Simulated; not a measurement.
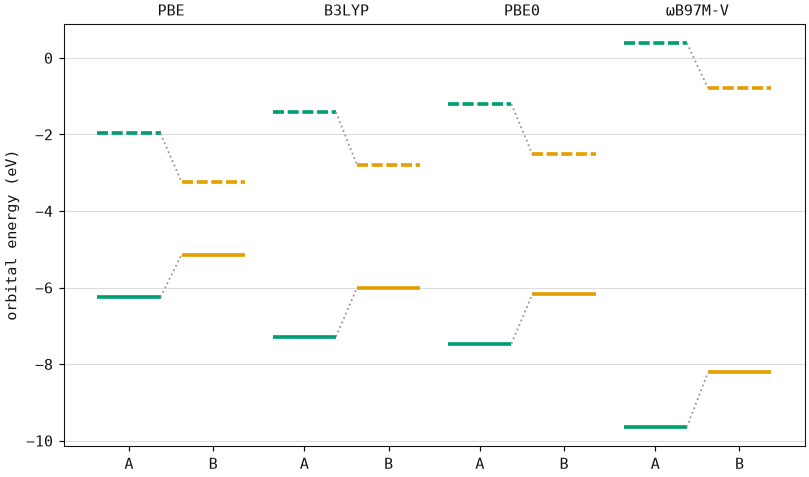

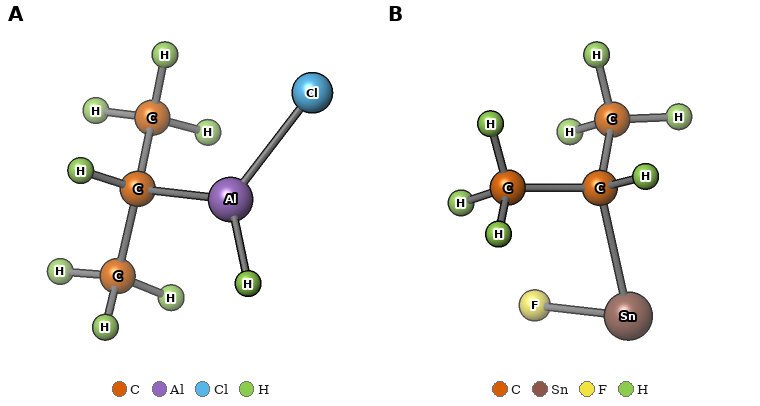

One change: A, C₃H₈AlCl (SMILES C[CH](C)[AlH][Cl]), becomes B, C₃H₇FSn (SMILES C[CH](C)[Sn][F]). AlHCl (bound through Al) on C is replaced by SnF (bound through Sn). HOMO (solid) and LUMO (dashed) computed in def2-TZVPP at PBE0-D4/def2-TZVP geometries, both minima by their frequencies, gas phase. Empty levels above zero depend strongly on the basis.

Question: What does the change do to HOMO and LUMO?

Answer: PBE: the HOMO rises by 1.11 eV, the LUMO falls by 1.27 eV, and the separation goes from 4.27 to 1.90 eV. B3LYP: the HOMO rises by 1.28 eV, the LUMO falls by 1.38 eV, and the separation goes from 5.87 to 3.21 eV. PBE0: the HOMO rises by 1.30 eV, the LUMO falls by 1.32 eV, and the separation goes from 6.26 to 3.65 eV. ωB97M-V: the HOMO rises by 1.43 eV, the LUMO falls by 1.18 eV, and the separation goes from 10.04 to 7.43 eV.

Question: Do the functionals agree on the effect?

Answer: They agree on the direction for both levels; the HOMO shift lies between 1.11 and 1.43 eV and the LUMO shift between −1.38 and −1.18 eV, while the separations themselves differ by up to 5.8 eV between functionals.

Known limits of this run: core potentials past krypton; spin-orbit coupling is left out, and with Sn it can shift these values; one conformer of each flexible molecule.
